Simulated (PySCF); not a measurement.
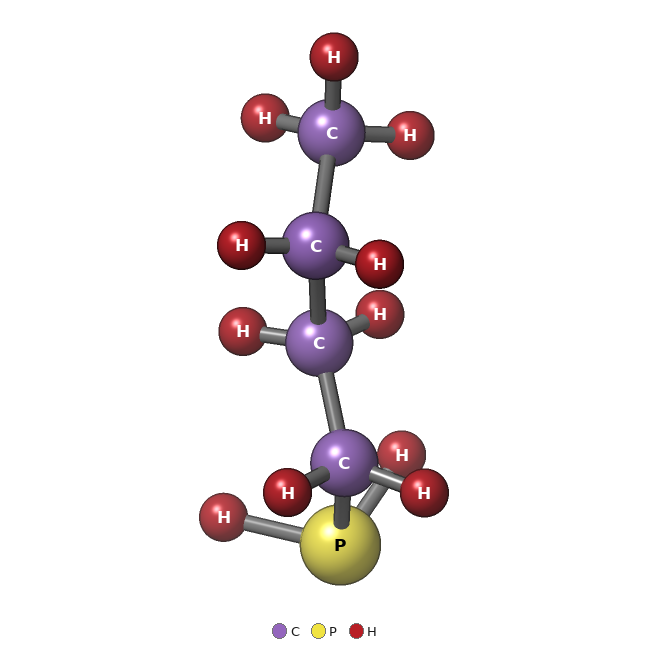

Geometry: a distorted geometry made from a computed GFN2-xTB structure, not a minimum. Properties computed with ωB97X-D/def2-SVPD, gas phase (PySCF 2.14.0). Excitations: vertical, linear response.

Predict the main results.

The species is C₄H₁₁P (`CCCCP`).
- dipole moment: 1.35 D
- HOMO energy (Kohn–Sham orbital): −8.82 eV
- LUMO energy (Kohn–Sham orbital): 1.74 eV
- HOMO–LUMO gap: 10.57 eV
- mean static polarisability: 81.0 bohr³
- lowest vertical singlet excitation: 5.92 eV
- its oscillator strength: 0.034
- brightest of the 5 lowest singlets: 7.58 eV
- its oscillator strength: 0.13

The TDDFT wB97X-D/def2-SVPD run behind this (16 atoms in its input) took 27 s on one thread of Arm Neoverse V1, with a peak memory of 0.81 GiB. The host was shared, so the time is rough.
